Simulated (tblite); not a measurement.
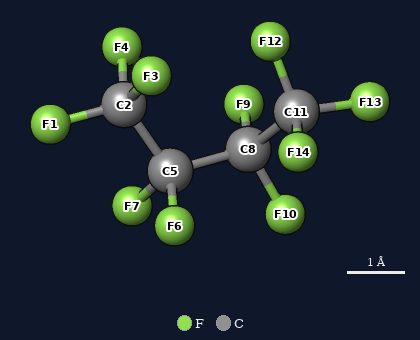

Figure 1. The input geometry (ball-and-stick view, seen at a tilt; atoms are numbered from 1 in the order of the input). Bond lengths as drawn: C–C 1.50 to 1.52 Å and C–F 1.34 to 1.38 Å.

C4F10: geometry relaxation

- system: C4F10 (perfluorobutane)
- method: GFN2-xTB geometry optimisation, gas phase (tblite 0.8.0)

**Input**
```
{"job": {"kind": "relax", "xc": "GFN2-xTB", "basis": "xTB"}, "charge": 0, "multiplicity": 1}
F      2.320600     1.423400    -0.996200
C      1.299900     0.933700    -0.246600
F      0.465100     1.953600    -0.011200
F      1.836000     0.583900     0.944800
C      0.615600    -0.233700    -0.916700
F      0.011600     0.194800    -2.076400
F      1.560000    -1.139000    -1.333600
C     -0.376600    -0.936600    -0.040500
F      0.256700    -1.543500     1.006700
F     -0.940900    -1.972000    -0.757700
C     -1.487800    -0.037500     0.462700
F     -1.026200     0.862500     1.360900
F     -2.455200    -0.740600     1.111900
F     -2.079600     0.650300    -0.535100
```

The first line tells a small driver script what to run in tblite; the rest is the geometry in Å.

Launch command:
```bash
OMP_NUM_THREADS=2 python <driver script> task.json out
```

**The program's output**
```
step      E/eV     max force
  0   -1519.57204    2.379
  1   -1519.79899    0.381
  2   -1519.80747    0.338
  3   -1519.82628    0.362
  4   -1519.83567    0.284
  5   -1519.84327    0.190
  6   -1519.84808    0.189
  7   -1519.85313    0.194
  8   -1519.85716    0.191
  9   -1519.86020    0.127
 10   -1519.86273    0.124
 11   -1519.86549    0.140
 12   -1519.86832    0.122
 13   -1519.87035    0.099
 14   -1519.87144    0.059
 15   -1519.87198    0.053
 16   -1519.87221    0.032
 17   -1519.87232    0.026
 18   -1519.87238    0.020
 19   -1519.87243    0.021
 20   -1519.87250    0.024
 21   -1519.87257    0.023
 22   -1519.87264    0.022
 23   -1519.87271    0.020
 24   -1519.87278    0.020
 25   -1519.87286    0.023
 26   -1519.87297    0.025
 27   -1519.87312    0.036
 28   -1519.87329    0.043
 29   -1519.87343    0.030
 30   -1519.87351    0.019
 31   -1519.87356    0.019
 32   -1519.87360    0.022
 33   -1519.87366    0.020
 34   -1519.87370    0.017
 35   -1519.87372    0.013
 36   -1519.87374    0.010
 37   -1519.87375    0.011
 38   -1519.87376    0.012
 39   -1519.87377    0.012
 40   -1519.87379    0.011
 41   -1519.87381    0.012
 42   -1519.87383    0.014
 43   -1519.87385    0.013
 44   -1519.87387    0.012
 45   -1519.87389    0.012
 46   -1519.87391    0.011
 47   -1519.87393    0.013
 48   -1519.87395    0.014
 49   -1519.87397    0.016
 50   -1519.87400    0.019
 51   -1519.87404    0.014
 52   -1519.87407    0.013
 53   -1519.87409    0.013
 54   -1519.87411    0.013
 55   -1519.87413    0.011
 56   -1519.87414    0.005
```

**Trajectory as extended XYZ (Å, eV, eV/Å), 8 of the 57 frames kept, from step=0 to step=56**
```
14
Properties=species:S:1:pos:R:3:forces:R:3 step=0 energy=-1519.57204
F     2.3206    1.4234   -0.9962   -0.8750  -0.4790   0.4850
C     1.2999    0.9337   -0.2466    1.5750   1.5360   0.7440
F     0.4651    1.9536   -0.0112    0.4690  -0.2620  -0.4860
F     1.8360    0.5839    0.9448   -0.3470   0.0920  -0.7290
C     0.6156   -0.2337   -0.9167    0.7390  -0.4860  -2.2080
F     0.0116    0.1948   -2.0764    0.3230  -0.1840   0.8790
F     1.5600   -1.1390   -1.3336   -0.4870   0.6090   0.3810
C    -0.3766   -0.9366   -0.0405   -0.4670  -2.2300   0.3190
F     0.2567   -1.5435    1.0067   -0.3700   0.5130  -0.5100
F    -0.9409   -1.9720   -0.7577    0.2970   0.7780   0.4600
C    -1.4878   -0.0375    0.4627   -1.7160   0.8860   1.0950
F    -1.0262    0.8625    1.3609   -0.4310  -0.7560  -0.3680
F    -2.4552   -0.7406    1.1119    0.8770   0.5180  -0.7330
F    -2.0796    0.6503   -0.5351    0.4140  -0.5350   0.6700
14
Properties=species:S:1:pos:R:3:forces:R:3 step=8 energy=-1519.85716
F     2.3701    1.4079   -1.0014   -0.0550  -0.1530  -0.0310
C     1.3598    0.9710   -0.2630    0.0870   0.0360   0.0460
F     0.5230    1.9873   -0.0957   -0.0510   0.0480  -0.0150
F     1.8388    0.6147    0.9231   -0.0020   0.0490   0.0400
C     0.6399   -0.2357   -0.9471    0.0370   0.0920   0.0010
F     0.0321    0.2079   -2.0590   -0.0560  -0.0220  -0.0150
F     1.5834   -1.1087   -1.3333   -0.0460  -0.0940   0.0250
C    -0.3985   -0.9701   -0.0353   -0.1300   0.0360  -0.0200
F     0.2323   -1.5293    1.0078    0.0380   0.0040   0.0170
F    -0.9698   -1.9662   -0.7343    0.0920   0.0270  -0.0460
C    -1.5465   -0.0512    0.5027   -0.0050   0.0070   0.0580
F    -1.0756    0.7955    1.4140   -0.0360  -0.0270  -0.0110
F    -2.4987   -0.7702    1.0824    0.1280  -0.0070  -0.1420
F    -2.0909    0.6465   -0.4880    0.0000   0.0040   0.0920
14
Properties=species:S:1:pos:R:3:forces:R:3 step=16 energy=-1519.87221
F     2.3977    1.3516   -1.0245   -0.0030  -0.0050   0.0030
C     1.3753    0.9781   -0.2708    0.0160   0.0100  -0.0030
F     0.5538    2.0150   -0.1450   -0.0200   0.0060  -0.0120
F     1.8379    0.6640    0.9328   -0.0220  -0.0120  -0.0020
C     0.6384   -0.2265   -0.9376    0.0100   0.0170  -0.0050
F     0.0295    0.2131   -2.0516   -0.0030   0.0130  -0.0050
F     1.5647   -1.1222   -1.3169   -0.0050  -0.0160  -0.0030
C    -0.4027   -0.9557   -0.0359   -0.0240   0.0000   0.0120
F     0.2296   -1.5147    1.0090    0.0120  -0.0120   0.0200
F    -0.9507   -1.9527   -0.7510    0.0140   0.0070   0.0040
C    -1.5588   -0.0601    0.5127   -0.0100  -0.0040   0.0000
F    -1.1063    0.7578    1.4584   -0.0020  -0.0310  -0.0080
F    -2.5038   -0.8224    1.0414    0.0180   0.0190   0.0020
F    -2.1053    0.6743   -0.4480    0.0180   0.0090  -0.0020
14
Properties=species:S:1:pos:R:3:forces:R:3 step=24 energy=-1519.87278
F     2.4012    1.3506   -1.0209   -0.0050  -0.0100   0.0090
C     1.3737    0.9790   -0.2735    0.0080   0.0010   0.0070
F     0.5507    2.0161   -0.1562   -0.0050   0.0020   0.0000
F     1.8263    0.6647    0.9338   -0.0030   0.0130   0.0100
C     0.6375   -0.2255   -0.9386    0.0040  -0.0010  -0.0070
F     0.0285    0.2174   -2.0513   -0.0140  -0.0120  -0.0060
F     1.5588   -1.1258   -1.3188    0.0150   0.0020  -0.0130
C    -0.4014   -0.9559   -0.0341   -0.0160  -0.0070   0.0020
F     0.2306   -1.5141    1.0117    0.0200  -0.0040   0.0020
F    -0.9441   -1.9543   -0.7507   -0.0090  -0.0020   0.0050
C    -1.5569   -0.0614    0.5144   -0.0080   0.0030  -0.0020
F    -1.1026    0.7494    1.4652   -0.0030  -0.0100  -0.0090
F    -2.5074   -0.8200    1.0378    0.0130   0.0080  -0.0060
F    -2.0956    0.6793   -0.4460    0.0030   0.0180   0.0050
14
Properties=species:S:1:pos:R:3:forces:R:3 step=32 energy=-1519.87360
F     2.4065    1.3437   -1.0067   -0.0110  -0.0060   0.0030
C     1.3665    0.9787   -0.2736    0.0010  -0.0050  -0.0040
F     0.5417    2.0167   -0.1765    0.0020   0.0030  -0.0010
F     1.8000    0.6751    0.9436   -0.0070  -0.0010  -0.0070
C     0.6358   -0.2286   -0.9431   -0.0040   0.0010  -0.0050
F     0.0183    0.2133   -2.0515    0.0010   0.0050  -0.0090
F     1.5583   -1.1234   -1.3323    0.0140   0.0050   0.0080
C    -0.3978   -0.9608   -0.0341   -0.0180  -0.0020   0.0080
F     0.2415   -1.5130    1.0106    0.0020  -0.0090   0.0090
F    -0.9431   -1.9635   -0.7421   -0.0030   0.0070  -0.0020
C    -1.5498   -0.0604    0.5150   -0.0020   0.0070   0.0120
F    -1.0919    0.7343    1.4774    0.0060   0.0020   0.0020
F    -2.5128   -0.8120    1.0249    0.0150  -0.0040  -0.0150
F    -2.0739    0.6994   -0.4387    0.0050  -0.0050   0.0010
14
Properties=species:S:1:pos:R:3:forces:R:3 step=40 energy=-1519.87379
F     2.4062    1.3400   -1.0043    0.0010   0.0020   0.0000
C     1.3625    0.9793   -0.2748    0.0040   0.0010  -0.0040
F     0.5400    2.0194   -0.1835   -0.0020  -0.0010   0.0040
F     1.7903    0.6766    0.9448   -0.0050   0.0050  -0.0030
C     0.6346   -0.2290   -0.9445    0.0030  -0.0010   0.0030
F     0.0175    0.2105   -2.0542    0.0010  -0.0060   0.0030
F     1.5618   -1.1201   -1.3313    0.0040  -0.0050   0.0030
C    -0.3969   -0.9620   -0.0336   -0.0100   0.0040   0.0000
F     0.2428   -1.5158    1.0102    0.0030  -0.0050  -0.0090
F    -0.9466   -1.9626   -0.7409    0.0030   0.0020  -0.0020
C    -1.5462   -0.0599    0.5171   -0.0050   0.0060   0.0040
F    -1.0893    0.7309    1.4829    0.0060  -0.0040   0.0050
F    -2.5117   -0.8125    1.0202    0.0020   0.0040  -0.0010
F    -2.0656    0.7048   -0.4354   -0.0040  -0.0020  -0.0030
14
Properties=species:S:1:pos:R:3:forces:R:3 step=48 energy=-1519.87395
F     2.4057    1.3420   -1.0023   -0.0020  -0.0020   0.0030
C     1.3591    0.9817   -0.2771   -0.0020  -0.0010   0.0000
F     0.5359    2.0217   -0.1902   -0.0080  -0.0020  -0.0040
F     1.7806    0.6815    0.9455    0.0050   0.0040  -0.0030
C     0.6357   -0.2303   -0.9451    0.0010  -0.0010   0.0080
F     0.0200    0.2007   -2.0588    0.0130  -0.0010   0.0040
F     1.5669   -1.1216   -1.3226   -0.0020   0.0030  -0.0060
C    -0.3971   -0.9626   -0.0347   -0.0090   0.0020  -0.0020
F     0.2439   -1.5246    1.0037   -0.0080   0.0020  -0.0030
F    -0.9517   -1.9575   -0.7466    0.0000  -0.0020   0.0000
C    -1.5432   -0.0589    0.5207   -0.0030   0.0000   0.0010
F    -1.0840    0.7264    1.4899    0.0050   0.0010  -0.0040
F    -2.5122   -0.8090    1.0204    0.0040  -0.0060   0.0040
F    -2.0602    0.7101   -0.4299    0.0060   0.0050   0.0020
14
Properties=species:S:1:pos:R:3:forces:R:3 step=56 energy=-1519.87414
F     2.4007    1.3468   -1.0010   -0.0010   0.0010   0.0000
C     1.3540    0.9835   -0.2775   -0.0020  -0.0020  -0.0010
F     0.5241    2.0188   -0.1978    0.0020   0.0010   0.0010
F     1.7742    0.6902    0.9472   -0.0010   0.0010  -0.0010
C     0.6386   -0.2338   -0.9441    0.0000  -0.0010   0.0020
F     0.0303    0.1926   -2.0637    0.0030  -0.0020   0.0020
F     1.5740   -1.1244   -1.3125   -0.0020   0.0010  -0.0020
C    -0.3997   -0.9646   -0.0386    0.0040   0.0010  -0.0010
F     0.2384   -1.5353    0.9970   -0.0030   0.0000   0.0000
F    -0.9599   -1.9526   -0.7553    0.0000   0.0020   0.0010
C    -1.5392   -0.0571    0.5236    0.0040  -0.0030  -0.0020
F    -1.0719    0.7228    1.4933   -0.0010   0.0000  -0.0010
F    -2.5088   -0.8050    1.0251   -0.0020   0.0020  -0.0010
F    -2.0554    0.7176   -0.4228   -0.0010  -0.0010   0.0030
```

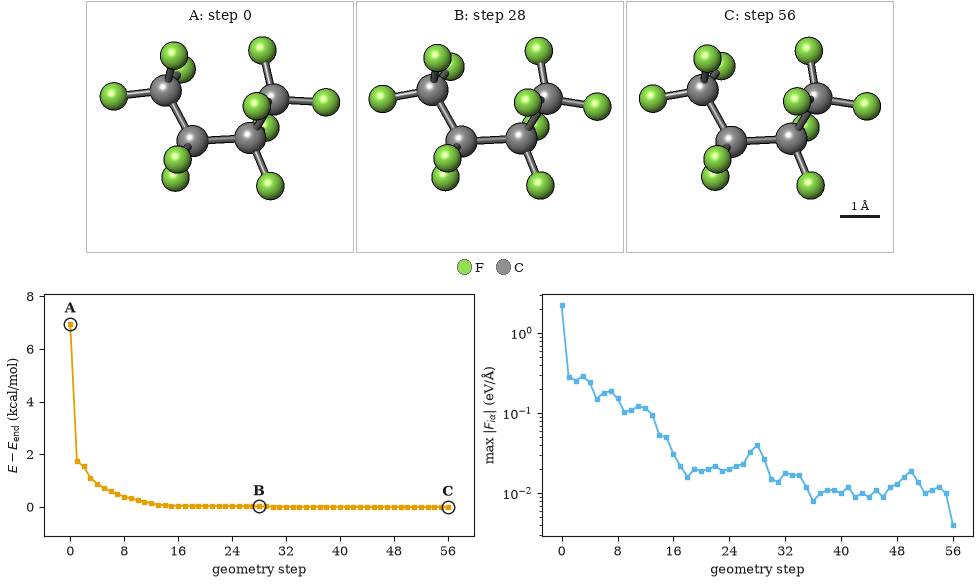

Figure 2. Frames of the relaxation (ball-and-stick view, seen at a tilt) above the curves, on which the letters mark them (steps are counted from 0).

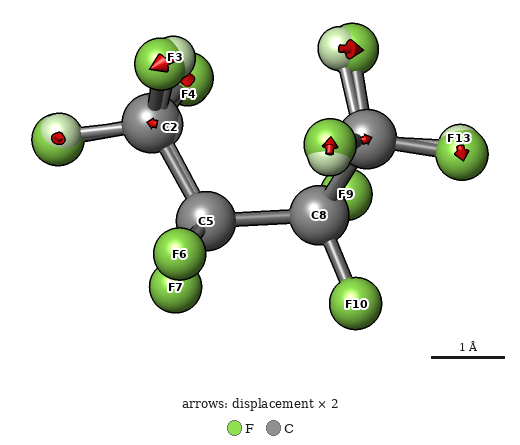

Figure 3. Start (faint) and end (solid) with the displacements as red arrows, magnified 2 times (ball-and-stick view, seen at a tilt). The two geometries are laid on each other by the best rigid fit. The atom that moves furthest after the best rigid fit is F3 (0.21 Å). Largest moves by element: F 0.21 Å, C 0.08 Å. Among the contacts that change: C5–C8 1.499 → 1.560 Å, C2–C5 1.510 → 1.561 Å, C8–C11 1.515 → 1.561 Å, C11–F13 1.361 → 1.323 Å. Among the angles that change: F12–C11–F13 105.6° → 108.2°, F9–C8–F10 104.8° → 107.3°, F3–C2–C5 112.6° → 110.3°. Over 56 geometry steps the energy falls by 6.97 kcal/mol. Largest force component: 2.2 eV/Å at the start, 0.004 eV/Å at the end. (Atoms are counted from 1 in the order of the input.)

**Summary**

| quantity | value |
| --- | --- |
| outcome | converged |
| total energy | −1519.8741 eV |
| hardware | 2 CPU threads, shared host |
| peak memory | 0.18 GiB |

Time and hardware: the GFN2-xTB geometry optimisation behind this (14 atoms in its input) took 0.38 s of wall time on 2 threads of Intel Xeon Platinum 8488C. The machine was shared with other jobs.
